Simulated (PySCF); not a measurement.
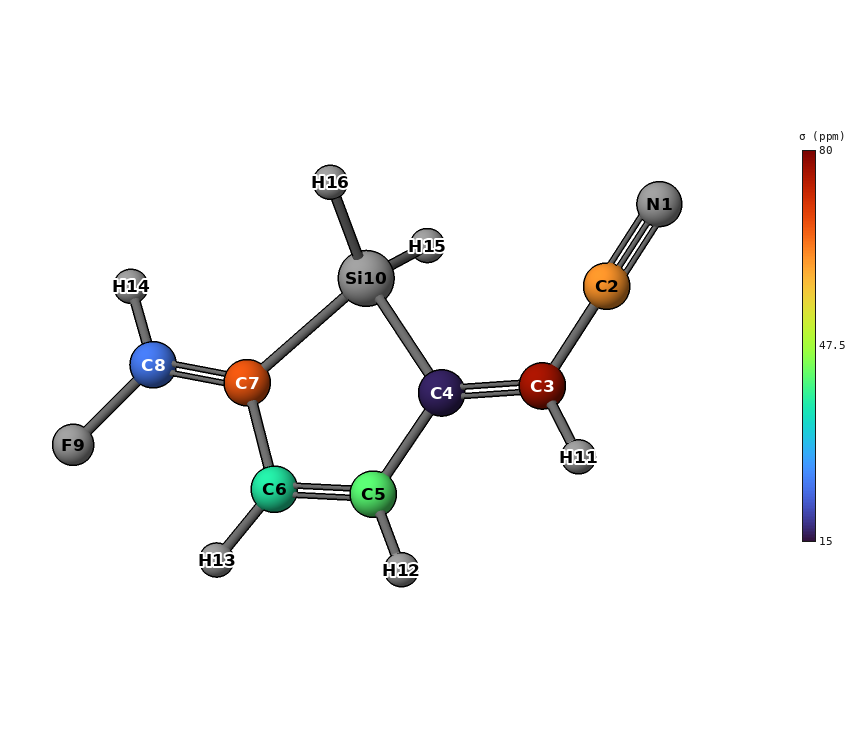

Atoms are coloured by their isotropic NMR shieldings (C only, the others grey). The geometry was computed by an optimisation with GFN2-xTB. No frequency run is at hand to confirm it as a minimum. Properties computed with GIAO PBE0/pcSseg-1 NMR shielding, non-relativistic, gas phase (PySCF 2.14.0).

Question: Which C atom is the most shielded (lowest chemical shift)?

Answer: C3 (76.0 ppm).

Question: Which C atom is the least shielded (highest chemical shift)?

Answer: C4 (16.8 ppm).

Question: How wide is the range of C shifts?

Answer: 59.2 ppm.

Give the isotropic NMR shieldings of the C atoms atom by atom.

```csv
atom,σ (ppm)
C2,61.8
C3,76.0
C4,16.8
C5,42.2
C6,38.2
C7,67.2
C8,24.8
```

The geometry is semi-empirical. Around Si such bond lengths and angles can be off by a tenth of an ångström or more and by several degrees, and values that hang on the shape move with them.

Run time: the PBE0/pcSseg-1 NMR shielding run behind this (16 atoms in its input) took 76 s of wall time on one thread of Arm Neoverse N1, with a peak memory of 0.91 GiB. The host was shared with other jobs.
